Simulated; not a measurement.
**Geometry relaxation of CH₄Cl₂Ga (part 2 of 2)**

CH₄Cl₂Ga, multiplicity 2; UKS PBE0-D4/def2-SVP. The run did not end well. The input holds or restrains some coordinates. It belongs to a series of runs on one base structure; here: pulled along the bonds that form and break, towards end A.

Geometry of the input (Å):
```
Ga 0.0000  0.0000  0.0000
H  0.0000  0.0000  1.8200
C  1.7147  0.0000  -0.9900
H  2.0443  -1.0462  -1.1602
H  1.5782  0.5080  -1.9674
H  2.4842  0.5381  -0.3982
Cl -1.9398  0.0000  -1.1200
Cl 0.0000  0.0000  3.4900
```

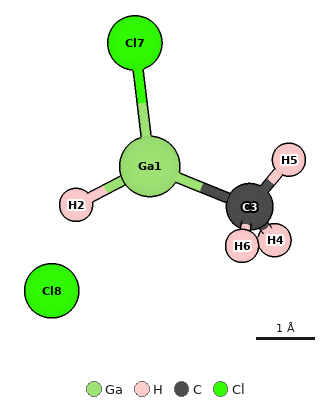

*The geometry at step 13 of the log (ball-and-stick view, seen at a tilt; atoms are numbered from 1 in the order of the input).*

**Trajectory as extended XYZ (Å, eV, eV/Å), 25 frames, from step=1 to step=25**
```
8
Properties=species:S:1:pos:R:3:forces:R:3 step=1 energy=-78494.23416
Ga    0.0000    0.0000    0.0000   -0.6305  -0.0246  -0.2800
H     0.0000    0.0000    1.8200   -0.1850  -0.0022   1.0408
C     1.7147    0.0000   -0.9900    0.1966   0.1650  -0.1053
H     2.0443   -1.0462   -1.1602   -0.1273   0.2821   0.0860
H     1.5782    0.5080   -1.9674   -0.0243  -0.1903   0.2879
H     2.4842    0.5381   -0.3982   -0.2382  -0.2290  -0.1562
Cl   -1.9398    0.0000   -1.1200    0.9720  -0.0011   0.6510
Cl    0.0000    0.0000    3.4900    0.0368   0.0000  -1.5242
8
Properties=species:S:1:pos:R:3:forces:R:3 step=2 energy=-78493.95206
Ga   -0.0048   -0.0003    0.0047   -0.2289  -0.0168  -0.6067
H    -0.0032    0.0000    1.6250   -0.2574  -0.0052   0.5472
C     1.7141    0.0014   -0.9896   -0.1983   0.1218  -0.0106
H     2.0425   -1.0429   -1.1590   -0.0860   0.2184   0.0527
H     1.5775    0.5061   -1.9647    0.0216  -0.1573   0.1846
H     2.4820    0.5357   -0.3995   -0.1573  -0.1589  -0.0874
Cl   -1.9271    0.0000   -1.1110    0.8948  -0.0019   0.6329
Cl    0.0006    0.0000    3.6682    0.0115  -0.0001  -0.7127
8
Properties=species:S:1:pos:R:3:forces:R:3 step=3 energy=-78493.76814
Ga   -0.0051   -0.0006   -0.0464    0.0717  -0.0110  -0.9831
H    -0.0154   -0.0003    1.4736   -0.2951  -0.0085   1.3721
C     1.7131    0.0034   -0.9947   -0.2002   0.0709  -0.1280
H     2.0410   -1.0388   -1.1590   -0.0253   0.1310  -0.0097
H     1.5803    0.5037   -1.9658    0.1324  -0.0837  -0.0330
H     2.4777    0.5327   -0.4007   -0.1222  -0.0952  -0.0413
Cl   -1.9120   -0.0001   -1.1006    0.4362  -0.0033   0.2517
Cl    0.0019    0.0000    3.8678    0.0024  -0.0002  -0.4287
8
Properties=species:S:1:pos:R:3:forces:R:3 step=4 energy=-78493.78164
Ga    0.0589    0.0027    0.0179    0.0896  -0.0013  -0.4214
H    -0.1305   -0.0040    1.5619   -0.0941  -0.0070   0.5778
C     1.6916    0.0088   -1.0440    0.1977   0.0789   0.2056
H     2.0086   -1.0316   -1.2205    0.0148   0.0131  -0.0008
H     1.5273    0.4988   -2.0141   -0.0561  -0.0197   0.0269
H     2.4890    0.5291   -0.4910    0.0549  -0.0598  -0.0930
Cl   -1.7284   -0.0029   -1.1796   -0.2062  -0.0040   0.0646
Cl   -0.0349   -0.0009    4.0436   -0.0007  -0.0002  -0.3597
8
Properties=species:S:1:pos:R:3:forces:R:3 step=5 energy=-78493.77146
Ga    0.0319    0.0114   -0.0334    0.0437  -0.0556   0.2302
H    -0.3079   -0.0724    1.5000    0.1009   0.0316   0.3972
C     1.7230    0.0236   -0.9949    0.0854   0.0041  -0.1457
H     2.0215   -1.0213   -1.1815   -0.0467  -0.0069  -0.0153
H     1.5387    0.5032   -1.9668    0.0979  -0.0055  -0.0535
H     2.5640    0.5215   -0.4875   -0.1882   0.0219   0.0876
Cl   -1.7919    0.0022   -1.1749   -0.0591   0.0198  -0.1366
Cl    0.1022    0.0317    4.0131   -0.0339  -0.0093  -0.3640
8
Properties=species:S:1:pos:R:3:forces:R:3 step=6 energy=-78493.78648
Ga   -0.0280   -0.0176   -0.0603    0.0532   0.0150  -0.0874
H    -0.3396   -0.0881    1.4787    0.0167   0.0005   0.3542
C     1.6983    0.0141   -0.9735   -0.1937  -0.0060   0.0741
H     2.0240   -1.0261   -1.1287    0.0655   0.0032   0.0069
H     1.5928    0.5008   -1.9528    0.0364   0.0108   0.0051
H     2.4399    0.5376   -0.3565    0.1011  -0.0072  -0.0295
Cl   -1.7997    0.0312   -1.2924   -0.0182  -0.0030   0.0249
Cl    0.2940    0.0479    3.9596   -0.0609  -0.0133  -0.3484
8
Properties=species:S:1:pos:R:3:forces:R:3 step=7 energy=-78493.79950
Ga   -0.0509   -0.0274   -0.0650   -0.1773  -0.0512  -0.0737
H    -0.4532   -0.2055    1.4438    0.1267   0.0340   0.3903
C     1.6847    0.0178   -0.9354    0.2304   0.0762   0.0286
H     2.0378   -1.0175   -1.0780   -0.0343   0.0249   0.0035
H     1.6325    0.5078   -1.9199   -0.0517  -0.0358   0.0738
H     2.4218    0.5376   -0.3013   -0.0476  -0.0389  -0.0591
Cl   -1.8241    0.0763   -1.3004    0.0479   0.0224  -0.0021
Cl    0.4329    0.1108    3.8303   -0.0941  -0.0317  -0.3613
8
Properties=species:S:1:pos:R:3:forces:R:3 step=8 energy=-78493.82288
Ga   -0.0814   -0.0798   -0.0638   -0.0168   0.0310  -0.0442
H    -0.4964   -0.3799    1.4229    0.0978   0.0283   0.3880
C     1.6786    0.0170   -0.8902    0.0407  -0.0360  -0.0613
H     2.0548   -1.0092   -1.0386   -0.0095   0.0265   0.0197
H     1.6135    0.5068   -1.8726   -0.0047   0.0021   0.0354
H     2.3958    0.5516   -0.2510   -0.0144   0.0049   0.0216
Cl   -1.8178    0.1804   -1.3243    0.0299   0.0080   0.0140
Cl    0.5345    0.2132    3.6917   -0.1230  -0.0648  -0.3733
8
Properties=species:S:1:pos:R:3:forces:R:3 step=9 energy=-78493.83565
Ga   -0.1013   -0.1189   -0.0526   -0.0377   0.0216   0.0265
H    -0.5422   -0.5606    1.4043    0.1284   0.0953   0.2173
C     1.6724    0.0166   -0.8517   -0.0612  -0.1063  -0.0873
H     2.0661   -1.0021   -1.0069   -0.0015   0.0348   0.0378
H     1.5993    0.5100   -1.8307    0.0153   0.0337   0.0120
H     2.3736    0.5599   -0.2053    0.0128   0.0303   0.0645
Cl   -1.8052    0.2769   -1.3336    0.0913  -0.0115   0.1057
Cl    0.6189    0.3180    3.5506   -0.1475  -0.0980  -0.3765
8
Properties=species:S:1:pos:R:3:forces:R:3 step=10 energy=-78493.85428
Ga   -0.1046   -0.1282   -0.0467    0.0077   0.0359  -0.0320
H    -0.5524   -0.6056    1.3912    0.1169   0.0804   0.3077
C     1.6718    0.0148   -0.8381   -0.0723  -0.0622  -0.0436
H     2.0716   -1.0010   -0.9916    0.0079   0.0211   0.0239
H     1.6011    0.5143   -1.8139    0.0243   0.0237   0.0042
H     2.3630    0.5607   -0.1819    0.0051   0.0158   0.0446
Cl   -1.8081    0.2995   -1.3152    0.0731  -0.0028   0.0888
Cl    0.6391    0.3454    3.4705   -0.1625  -0.1119  -0.3937
8
Properties=species:S:1:pos:R:3:forces:R:3 step=11 energy=-78493.89123
Ga   -0.1030   -0.1580   -0.0337    0.0077   0.1034  -0.0302
H    -0.6035   -0.7034    1.3591    0.1765   0.0467   0.3977
C     1.6737    0.0115   -0.8129   -0.0183  -0.0322   0.0309
H     2.0983   -0.9955   -0.9523    0.0198   0.0187   0.0027
H     1.6124    0.5133   -1.7885    0.0058   0.0014   0.0176
H     2.3381    0.5737   -0.1397   -0.0193  -0.0147   0.0017
Cl   -1.8157    0.3573   -1.2505    0.0288   0.0216   0.0143
Cl    0.6813    0.4011    3.2928   -0.2008  -0.1450  -0.4347
8
Properties=species:S:1:pos:R:3:forces:R:3 step=12 energy=-78493.94137
Ga   -0.1051   -0.1536   -0.0003    0.0469   0.0070  -0.0595
H    -0.6226   -0.8321    1.3316    0.1787   0.0976   0.4225
C     1.6681    0.0096   -0.7829    0.0550   0.0530   0.1005
H     2.1075   -0.9925   -0.9082   -0.0058   0.0111   0.0038
H     1.6098    0.5068   -1.7610   -0.0003  -0.0060   0.0182
H     2.3188    0.5854   -0.1057   -0.0173  -0.0332  -0.0417
Cl   -1.8068    0.4173   -1.2070    0.0012   0.0594   0.0544
Cl    0.7119    0.4591    3.1077   -0.2583  -0.1889  -0.4983
8
Properties=species:S:1:pos:R:3:forces:R:3 step=13 energy=-78494.01275
Ga   -0.0972   -0.1596    0.0297    0.0820   0.0784  -0.0355
H    -0.6417   -0.9325    1.3020    0.1839   0.0785   0.4878
C     1.6699    0.0058   -0.7585    0.1375   0.0947   0.1341
H     2.1258   -0.9901   -0.8712   -0.0151   0.0108  -0.0122
H     1.6118    0.4999   -1.7384   -0.0071  -0.0257   0.0192
H     2.3074    0.5962   -0.0785   -0.0451  -0.0611  -0.0831
Cl   -1.8088    0.4728   -1.1339    0.0049   0.0734   0.0788
Cl    0.7144    0.5075    2.9230   -0.3410  -0.2490  -0.5893
8
Properties=species:S:1:pos:R:3:forces:R:3 step=14 energy=-78494.10352
Ga   -0.0828   -0.1846    0.0560    0.1126   0.3153   0.1437
H    -0.6600   -1.0489    1.2667    0.1989   0.0560   0.4616
C     1.6790    0.0004   -0.7361    0.1599   0.0099   0.0584
H     2.1519   -0.9880   -0.8431    0.0017   0.0196  -0.0329
H     1.6101    0.4882   -1.7183   -0.0040  -0.0341   0.0087
H     2.3072    0.6070   -0.0622   -0.0794  -0.0632  -0.0687
Cl   -1.8092    0.5496   -1.0317    0.0470   0.0377   0.1084
Cl    0.6853    0.5762    2.7428   -0.4367  -0.3412  -0.6792
8
Properties=species:S:1:pos:R:3:forces:R:3 step=15 energy=-78494.26325
Ga   -0.0586   -0.1830    0.0990    0.3417   0.7371   0.2029
H    -0.6601   -1.1267    1.2283    0.0808  -0.1544   0.6423
C     1.6895   -0.0041   -0.7187    0.2185  -0.0549  -0.0423
H     2.1697   -0.9893   -0.8167    0.0215   0.0201  -0.0656
H     1.6074    0.4726   -1.7060    0.0001  -0.0597   0.0069
H     2.3187    0.6174   -0.0593   -0.1146  -0.0729  -0.0671
Cl   -1.8063    0.6009   -0.9150    0.0009   0.0281   0.0938
Cl    0.6213    0.6120    2.5626   -0.5488  -0.4434  -0.7710
8
Properties=species:S:1:pos:R:3:forces:R:3 step=16 energy=-78494.44525
Ga   -0.0352   -0.1639    0.1575    0.4310   1.0815   0.2473
H    -0.6671   -1.2280    1.1856   -0.0131  -0.2727   0.5516
C     1.6963   -0.0065   -0.6960    0.3412  -0.1622  -0.2061
H     2.1768   -0.9914   -0.7915    0.0391   0.0295  -0.1044
H     1.6001    0.4641   -1.6855    0.0016  -0.0921   0.0033
H     2.3322    0.6226   -0.0495   -0.1591  -0.0933  -0.0755
Cl   -1.7984    0.6448   -0.8205   -0.0144  -0.0420   0.1356
Cl    0.5769    0.6582    2.3741   -0.6264  -0.4487  -0.5519
8
Properties=species:S:1:pos:R:3:forces:R:3 step=17 energy=-78494.60050
Ga    0.0168   -0.0946    0.2523    0.2227   0.9043  -0.8547
H    -0.6528   -1.3124    1.1118   -0.1749  -0.5335   0.3409
C     1.7142   -0.0140   -0.6885    0.3944  -0.2513  -0.3175
H     2.1787   -1.0060   -0.7829    0.0278   0.0278  -0.1054
H     1.5896    0.4406   -1.6834   -0.0234  -0.1083   0.0344
H     2.3762    0.6203   -0.0737   -0.1501  -0.0884  -0.0627
Cl   -1.7896    0.6683   -0.6941   -0.0626  -0.1043   0.0838
Cl    0.4484    0.6976    2.2326   -0.2339   0.1538   0.8813
8
Properties=species:S:1:pos:R:3:forces:R:3 step=18 energy=-78494.70073
Ga    0.1100    0.0386    0.2756    0.1629   0.6211  -0.2694
H    -0.7086   -1.1875    0.9660   -0.4307  -0.8496   0.3953
C     1.7611   -0.0365   -0.7180    0.0776  -0.0222  -0.0900
H     2.2066   -1.0369   -0.8186   -0.1209   0.0251   0.0432
H     1.6044    0.4056   -1.7090    0.1162   0.0326  -0.0843
H     2.4191    0.5933   -0.1055    0.2528   0.0499  -0.1552
Cl   -1.8502    0.5301   -0.5669    0.0138   0.0516  -0.0455
Cl    0.3393    0.6933    2.3506   -0.0716   0.0916   0.2059
8
Properties=species:S:1:pos:R:3:forces:R:3 step=19 energy=-78494.73426
Ga    0.0949    0.0272    0.2952    0.1037   1.0105  -0.1194
H    -0.6038   -1.2674    0.9722   -0.3437  -0.7956   0.4320
C     1.7480   -0.0298   -0.7188    0.2245  -0.0368  -0.0152
H     2.1544   -1.0470   -0.8151   -0.0531   0.0203   0.0199
H     1.5943    0.3984   -1.7177   -0.0157   0.0099  -0.0348
H     2.4611    0.5867   -0.1494    0.0404  -0.0342  -0.0928
Cl   -1.8242    0.6026   -0.5945    0.1208  -0.0379   0.0331
Cl    0.2569    0.7292    2.4024   -0.0769  -0.1362  -0.2228
8
Properties=species:S:1:pos:R:3:forces:R:3 step=20 energy=-78494.75768
Ga    0.0428    0.0917    0.3170    0.4884   0.9174  -0.5474
H    -0.4109   -1.3159    0.9510   -0.2316  -0.9679   0.4228
C     1.7361   -0.0353   -0.7094   -0.2801   0.0390  -0.0233
H     2.0982   -1.0670   -0.7713   -0.0116  -0.0986   0.0119
H     1.5631    0.3628   -1.7191   -0.0282  -0.0274  -0.0042
H     2.4731    0.5802   -0.1835    0.1134   0.0823   0.1011
Cl   -1.8145    0.6773   -0.6351    0.0164   0.0388   0.0200
Cl    0.1937    0.7061    2.4248   -0.0665   0.0164   0.0192
8
Properties=species:S:1:pos:R:3:forces:R:3 step=21 energy=-78494.76160
Ga    0.0451    0.0908    0.3128    0.3761   0.9621  -0.4947
H    -0.3678   -1.3277    0.9431   -0.2182  -0.9891   0.4244
C     1.7335   -0.0379   -0.7103   -0.1702   0.0034  -0.0455
H     2.0914   -1.0720   -0.7634   -0.0012  -0.0810   0.0072
H     1.5600    0.3508   -1.7232   -0.0310  -0.0136  -0.0092
H     2.4733    0.5792   -0.1883    0.0857   0.0707   0.0843
Cl   -1.8094    0.7058   -0.6142   -0.0260   0.0321  -0.0474
Cl    0.1555    0.7110    2.4177   -0.0152   0.0154   0.0810
8
Properties=species:S:1:pos:R:3:forces:R:3 step=22 energy=-78494.76882
Ga    0.0318    0.1136    0.3136    0.0713   0.9991  -0.3223
H    -0.2328   -1.3447    0.9240   -0.1551  -1.0106   0.3783
C     1.7190   -0.0445   -0.7076   -0.0365   0.0011  -0.0343
H     2.0515   -1.0876   -0.7372    0.0281  -0.0574  -0.0203
H     1.5319    0.3282   -1.7234   -0.0009   0.0007  -0.0214
H     2.4661    0.5711   -0.1897    0.0277   0.0392   0.0303
Cl   -1.7998    0.7607   -0.6390    0.0648  -0.0004   0.0005
Cl    0.1139    0.7030    2.4336    0.0007   0.0282  -0.0109
8
Properties=species:S:1:pos:R:3:forces:R:3 step=23 energy=-78494.76904
Ga    0.0136    0.0958    0.3336   -0.0951   0.9767  -0.3195
H    -0.1299   -1.3732    0.9471   -0.0969  -0.9805   0.2693
C     1.6995   -0.0612   -0.7089    0.1078   0.0158  -0.0584
H     2.0527   -1.0971   -0.7468    0.0056  -0.0389  -0.0078
H     1.4856    0.3194   -1.7167   -0.0320  -0.0162  -0.0113
H     2.4328    0.5729   -0.1910    0.0031   0.0091   0.0358
Cl   -1.7465    0.8372   -0.6845    0.0884  -0.0561   0.0472
Cl    0.0739    0.7061    2.4414    0.0191   0.0901   0.0446
8
Properties=species:S:1:pos:R:3:forces:R:3 step=24 energy=-78494.76814
Ga    0.0018    0.1101    0.3404   -0.0351   0.9081  -0.2932
H    -0.0886   -1.3719    0.9202   -0.0738  -1.0264   0.2088
C     1.6980   -0.0669   -0.7061    0.0744   0.0092  -0.0345
H     2.0535   -1.1031   -0.7224   -0.0026  -0.0042  -0.0009
H     1.4672    0.2906   -1.7184   -0.0161  -0.0072  -0.0143
H     2.4252    0.5846   -0.1995   -0.0239  -0.0047   0.0191
Cl   -1.7402    0.8643   -0.6883    0.0554  -0.0299   0.0204
Cl    0.0646    0.6924    2.4484    0.0217   0.1551   0.0946
8
Properties=species:S:1:pos:R:3:forces:R:3 step=25 energy=-78494.78595 accepted=F
Ga   -0.0168    0.1185    0.3525    0.1251   0.5792  -0.2043
H    -0.0381   -1.3954    0.9025   -0.0408  -0.8326   0.0346
C     1.6914   -0.0731   -0.7051    0.0024  -0.0181  -0.0371
H     2.0569   -1.1059   -0.6953    0.0069   0.0238  -0.0022
H     1.4403    0.2585   -1.7226   -0.0007  -0.0131   0.0346
H     2.4004    0.6040   -0.2064   -0.0199  -0.0052   0.0100
Cl   -1.7098    0.9107   -0.7020   -0.0925   0.0246  -0.0568
Cl    0.0574    0.6826    2.4506    0.0194   0.2413   0.2211
```

**What the run reported**

- outcome: not converged
- hardware: 4 threads of Arm Neoverse V1, 24 GiB of memory available, shared host
- wall time: 90 s (CPU time 5.6 min)
- peak memory: 0.37 GiB

**Diagnosis**

The run did not converge: “geometry relaxation did not converge after 25 steps: max|allowed force component| = 1.03e0 eV/Å without the restraints, 2.86e-1 eV/Å with the forces of `relax.restrain` added, the figure compared with `relax.f_tol` (threshold 1.5e-1). Raise `relax.max_steps` over both its present limit and 25, loosen `relax.f_tol`, or start from a geometry closer to equilibrium …” Its last values aren't those of a finished run.
